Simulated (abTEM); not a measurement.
# Intensity of 020 against tilt in P

P (space group Cmce, No. 64), with a = 3.328 Å, b = 11.223 Å and c = 4.521 Å. A beam of 200 keV electrons is tilted in steps through the Bragg condition of 020 (1.0 on the axis, a tilt of 2.23 mrad), in a multislice simulation (abTEM) with the atoms at rest. It is also turned 55 mrad off the zone axis [001], so that at the Bragg condition 91 % or more of the intensity stays in the row of reflections through the direct beam and 020.

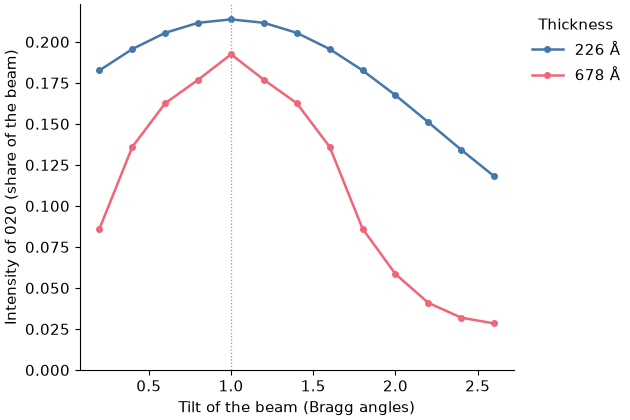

Behind 226 Å the curve is a single broad hump of 21 %. Behind 678 Å the highest value shown is 19 %, at the Bragg condition. The potential includes the change by bonding. With free atoms alone the curve for 678 Å would differ by up to 3 % of its highest value; such differences let electron diffraction measure bonding.

The run (abTEM, rocking curves, P) took 23 s on 1 thread of Arm Neoverse V2, shared host.
